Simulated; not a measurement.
Th4H7 (distorted or defective cell)

The calculation's input:

```
crystal:
  lattice:
    - [4.0656074621, 4.0656074621, 0.0]
    - [4.0656074621, -4.0656074621, 0.0]
    - [-4.0656074621, 0.0, -4.9157668018]
  atoms:
    - { symbol: Th, position: [0.5, 0.5, 0.0] }
    - { symbol: Th, position: [0.25, 0.75, 0.5] }
    - { symbol: Th, position: [0.0, 0.0, 0.0] }
    - { symbol: Th, position: [0.75, 0.25, 0.5] }
    - { symbol: H, position: [0.125, 0.625, 0.75] }
    - { symbol: H, position: [0.875, 0.875, 0.25] }
    - { symbol: H, position: [0.625, 0.125, 0.75] }
    - { symbol: H, position: [0.375, 0.875, 0.25] }
    - { symbol: H, position: [0.1444560019, 0.2305439981, 0.875] }
    - { symbol: H, position: [0.875, 0.375, 0.25] }
    - { symbol: H, position: [0.625, 0.625, 0.75] }
basis:
  ecutwfc: 420
kpoints:
  mp_grid: { grid: [6, 6, 6] }
hamiltonian:
  xc: pbe
scf:
  occupations: { method: gaussian, width: 0.15 }
output:
  forces: true
  stress: true
  eigenvalues: true
  write_density: true
  write_potential: true
  elf: true
  volumetric_format: npy
```

Launched as:

```sh
dft run input.yaml --threads 4 --pin off --max-ram 10240MiB --backend cpu --events-out ev --progress --plain --runs-dir out
```

Built by placing these elements on a known structure type; changed on purpose from its base cell (H vacancy; atom 9 moved 0.250 of the way to it and -0.350 A across, host rigid); not relaxed (largest force 0.9 eV/Å); computed without spin polarisation.

These are results of an electronic-structure code, DFT PBE, scalar-relativistic, plane waves, PAW, not measurements.

The density is the valence pseudo-density of a PAW calculation; it isn't the true density close to the nuclei.

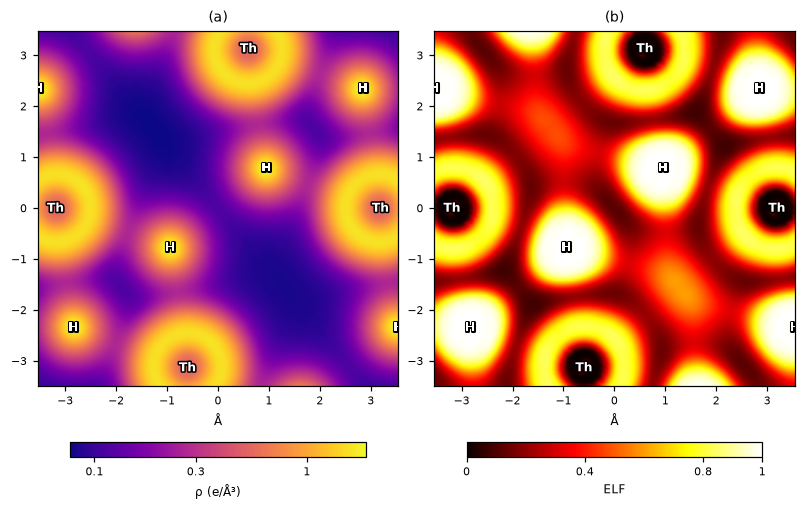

Figure 1. (a) valence electron density; (b) ELF on the (11̄0) plane of the calculation cell.

### What do the fields say about this system?

- Atoms in the plane: Th and H.
- Th–H (2.38 Å): ρ at the midpoint is about 0.47 e/Å³; the ELF climbs to about 1 towards the hydrogen.
- Between the atoms the lowest density in this plane is 0.08 e/Å³.
- The features right at Th lie inside the PAW spheres, where the map follows smoothed inner orbitals and isn't to be read closely.

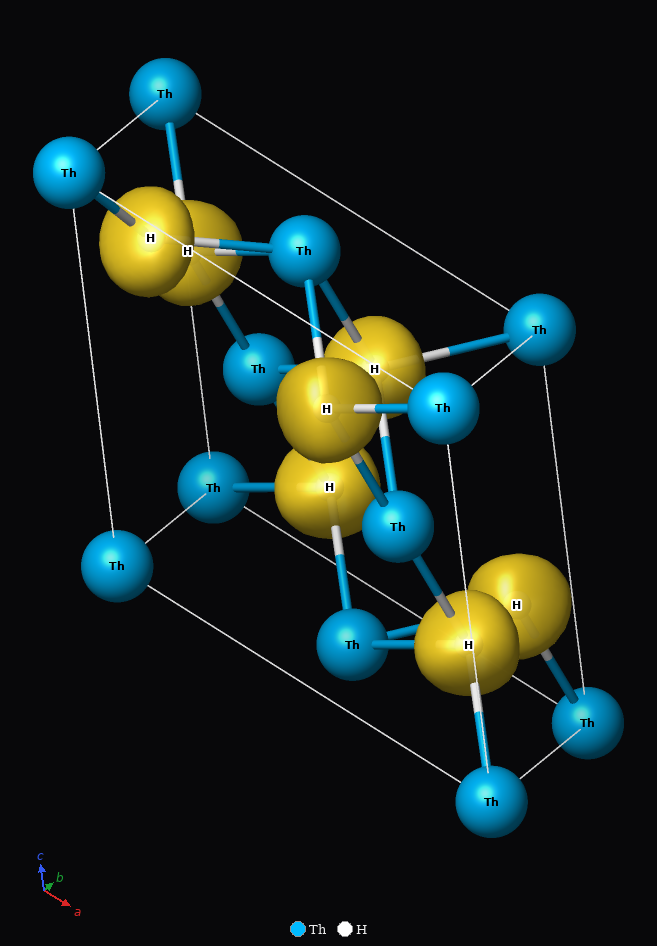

Figure 2. Isosurface of the ELF at 0.8 (yellow), seen slightly off an axis. Only the valence region is drawn (cores and ρ < 0.01 e/Å³ removed). Sticks mark near contacts.

### Identify the bonds, lone pairs and shells in this picture.

At this value the surface marks out seven regions around hydrogen nuclei, counted in one cell of 11 atoms. Any copies at cell faces, edges or corners count once. Along the contacts the grid gives the following. Th–H (2.15 Å): the ELF climbs to about 1 towards the hydrogen.

### Does the calculation make it a metal, or give it a gap?

It is metallic or semimetallic at this level of theory: no gap opens.

Time and hardware: the PBE single point behind this (11 atoms in its input) took 14 s of wall time on 4 threads of Arm Neoverse V1, with a peak memory of 0.67 GiB. The machine was shared with other jobs. The program was a development build.
